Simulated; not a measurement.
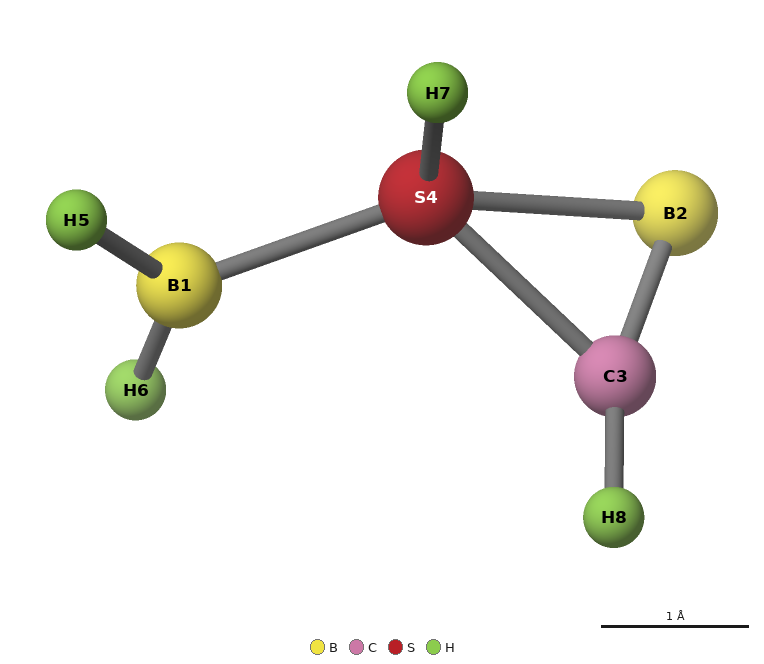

Atoms carry their numbers in the input. Computed geometry: PBE-D4/def2-SVP optimisation. No frequency run is at hand to confirm it as a minimum.

Which atoms are bonded, and how long are the bonds?

| bond | length (Å) |
| --- | --- |
| B1–S4 | 1.795 |
| B1–H5 | 1.209 |
| B1–H6 | 1.207 |
| B2–C3 | 1.434 |
| B2–S4 | 2.012 |
| C3–S4 | 1.802 |
| C3–H8 | 1.098 |
| S4–H7 | 1.386 |

Cost: the calculation behind this (8 atoms in its input) took 18 s (wall time) on 2 threads of Arm Neoverse V1. The host was shared, and the program was a development build.
